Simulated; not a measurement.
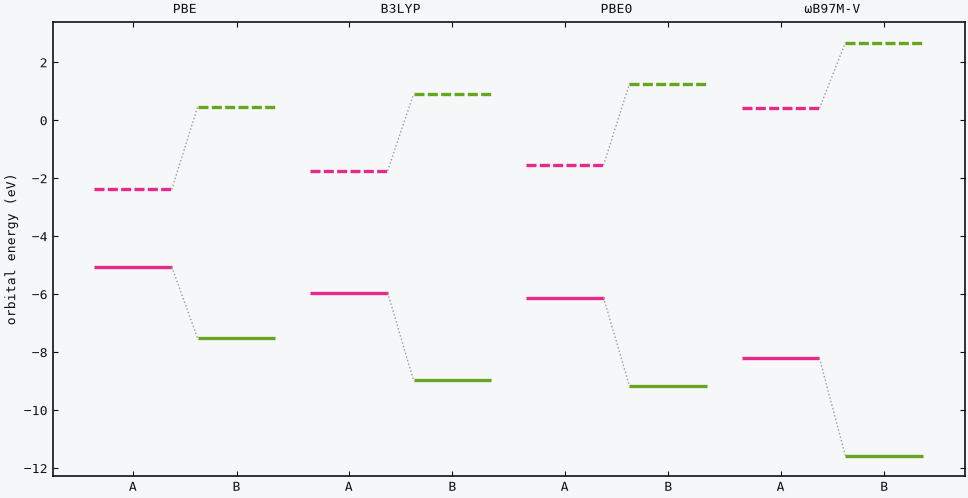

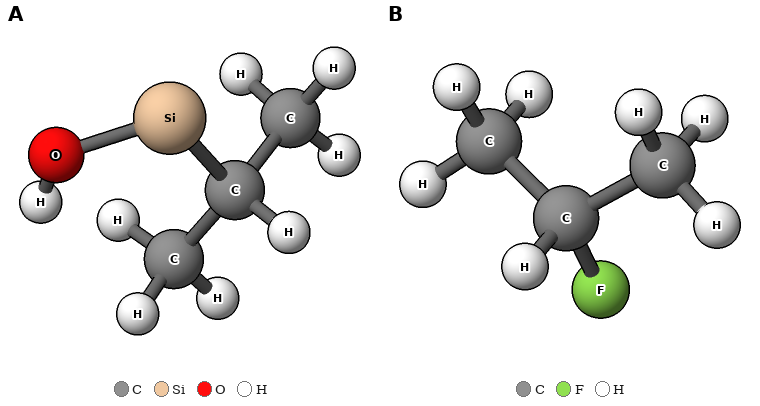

One change: A, C₃H₈OSi (SMILES CC(C)[Si]O), becomes B, C₃H₇F (SMILES CC(C)F). SiHO (bound through Si) on C is replaced by F. HOMO (solid) and LUMO (dashed) computed in def2-TZVPP at PBE0-D4/def2-TZVP geometries, both minima by their frequencies, gas phase. Empty levels above zero depend strongly on the basis.

> What does the change do to HOMO and LUMO?

PBE: the HOMO falls by 2.46 eV, the LUMO rises by 2.86 eV, and the separation goes from 2.67 to 7.99 eV. B3LYP: the HOMO falls by 3.02 eV, the LUMO rises by 2.65 eV, and the separation goes from 4.21 to 9.88 eV. PBE0: the HOMO falls by 3.06 eV, the LUMO rises by 2.81 eV, and the separation goes from 4.57 to 10.44 eV. ωB97M-V: the HOMO falls by 3.37 eV, the LUMO rises by 2.27 eV, and the separation goes from 8.62 to 14.25 eV.

> Do the functionals agree on the effect?

They agree on the direction for both levels; the HOMO shift lies between −3.37 and −2.46 eV and the LUMO shift between 2.27 and 2.86 eV, while the separations themselves differ by up to 6.3 eV between functionals.

Note: one conformer of each flexible molecule.
